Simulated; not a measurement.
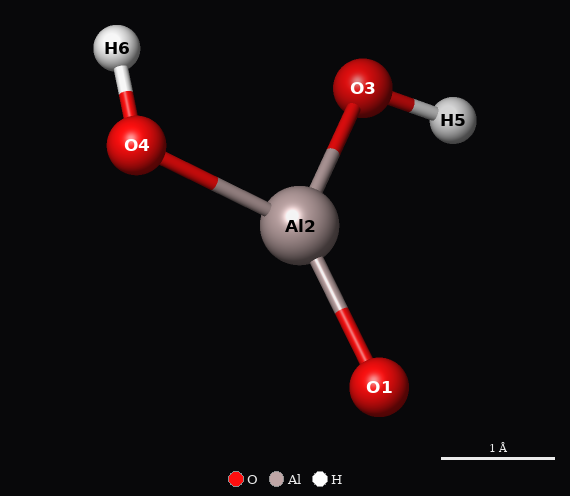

Orthographic view with a scale bar. State: charge −1, singlet. The computed structure is the end point of a PBE0-D4/def2-TZVPD optimisation. No frequency run is at hand to confirm it as a minimum.

Give an XYZ file in the frame of the picture: x to the right, y up, z towards the viewer, origin at the mean of the atomic positions.

```xyz
6
AlH2O3
O    0.78  -1.94   0.55
Al   0.07  -0.50   0.24
O    0.64   0.72  -0.90
O   -1.38   0.21   0.91
H    1.44   0.43  -1.34
H   -1.55   1.08   0.54
```

The PBE0-D4/def2-TZVPD relaxation behind this (6 atoms in its input) took 34 s on 2 threads of Intel Xeon Platinum 8488C. The host was shared with other jobs. The program was a development build.
